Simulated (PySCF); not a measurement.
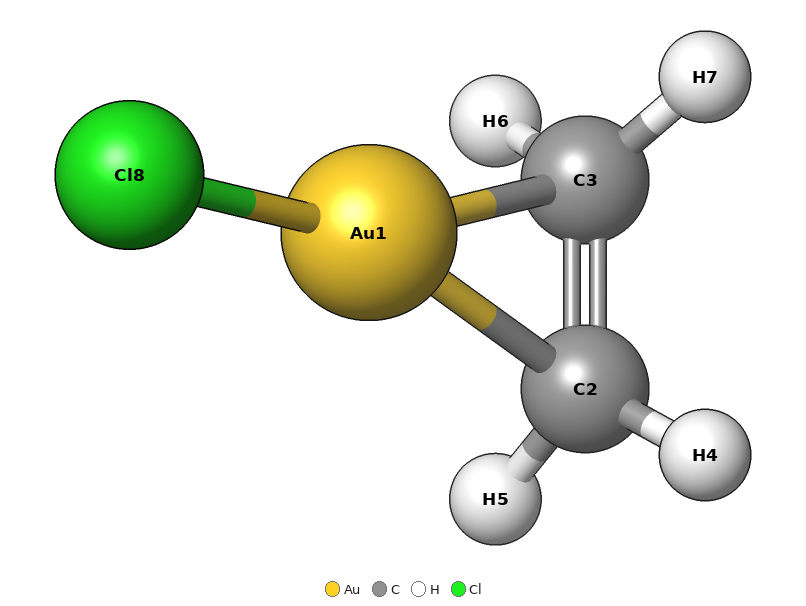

Atoms carry their numbers in the input. Charge 0, singlet. Computed geometry: PBE0-D3(BJ)/def2-SVP optimisation. No frequency run is at hand to confirm it as a minimum.

List the bonds and their lengths.

| bond | length (Å) |
| --- | --- |
| Au1–C2 | 2.158 |
| Au1–C3 | 2.158 |
| Au1–Cl8 | 2.267 |
| C2–C3 | 1.386 |
| C2–H4 | 1.095 |
| C2–H5 | 1.095 |
| C3–H6 | 1.095 |
| C3–H7 | 1.095 |

Run time: the PBE0-D3(BJ)/def2-SVP geometry optimisation behind this (8 atoms in its input) took 23 s on one thread (processor not recorded).
